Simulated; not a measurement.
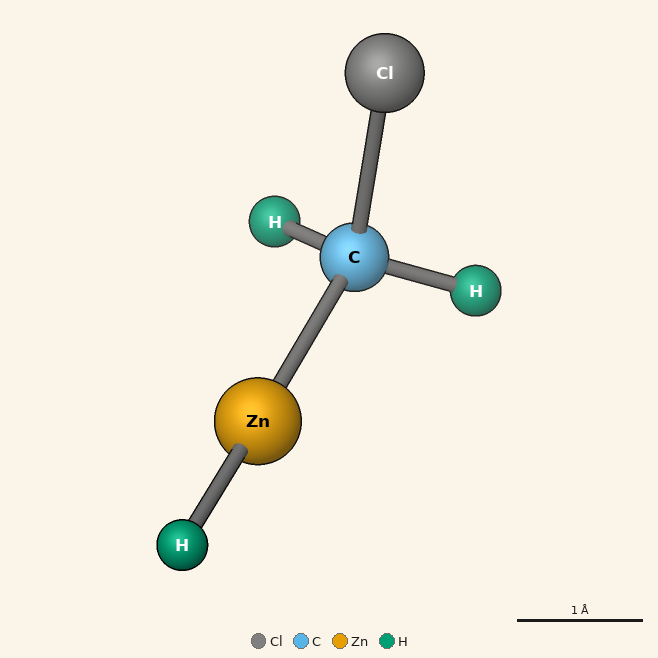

The picture shows the input geometry.

Input:

```yaml
crystal:
  periodic: [false, false, false]
  atoms:
    - {symbol: Cl, position_ang: [0.988098, -1.687288, -0.303552]}
    - {symbol: C, position_ang: [-0.199732, -0.355131, -0.572066]}
    - {symbol: Zn, position_ang: [0.083530, 0.897521, 0.902367]}
    - {symbol: H, position_ang: [0.007401, 0.052272, -1.561083]}
    - {symbol: H, position_ang: [-1.186274, -0.817003, -0.593272]}
    - {symbol: H, position_ang: [0.349178, 1.845629, 2.081506]}
basis:
  gaussian: {orbitals: def2-SVP}
hamiltonian: {xc: {name: PBE}, dispersion: d3bjatm}
md: {timestep: 1 fs, n_steps: 50, ensemble: nvt_langevin, temperature: 500, initial_velocities: maxwell_boltzmann, friction: 0.01, seed: 997}
```

Command:

```sh
dft run in.yaml --threads 2 --pin off --events-out ev --progress --plain --max-ram 4352MiB
```

Result (its end):

```
mean field -62001.61429434 eV, -2278.5172991134 hartree, gradient 1.4e-5 eV, S^2 0.000000; 1 other end points of the search recorded, 0 dependent functions left out
the calculation of the forces begins
reference -62001.61433660 eV, -2278.5173006663 hartree; 28, 28 occupied and 50, 50 virtual orbitals, 885 factors
md step    50: t =    50.00 fs  T =   221.7 K  F+E_penalty+E_count = -62001.72159599 eV  E_kin = 0.171958 eV  (26 SCF iters, 3 dispersion substeps)
Total energy: -62001.72163824 eV, -2278.5212439290 hartree
Atom 0 at     1.122331    -1.762373    -0.133289 Å, force    -0.333278     0.231539     0.056374 eV/Å
Atom 1 at    -0.111405    -0.478856    -0.552290 Å, force     0.390127     0.856411    -1.255155 eV/Å
Atom 2 at     0.033472     1.035936     0.788073 Å, force     0.474570    -0.510090    -0.138381 eV/Å
Atom 3 at     0.103211    -0.195456    -1.655738 Å, force    -0.058783    -0.069392     1.355656 eV/Å
Atom 4 at    -1.113878    -0.930499    -0.624435 Å, force    -0.175563    -0.353531     0.311447 eV/Å
Atom 5 at     0.470980     2.039845     1.931628 Å, force    -0.297073    -0.154938    -0.329941 eV/Å
Dipole moment:    -0.333416     0.298016    -0.110799 e Å
```

The calculation finished and met its thresholds.

Cost: the run behind this (6 atoms in its input) took 47 s (wall time) on 2 threads of Arm Neoverse V2. The host was shared, so the time is rough. The program was a development build.
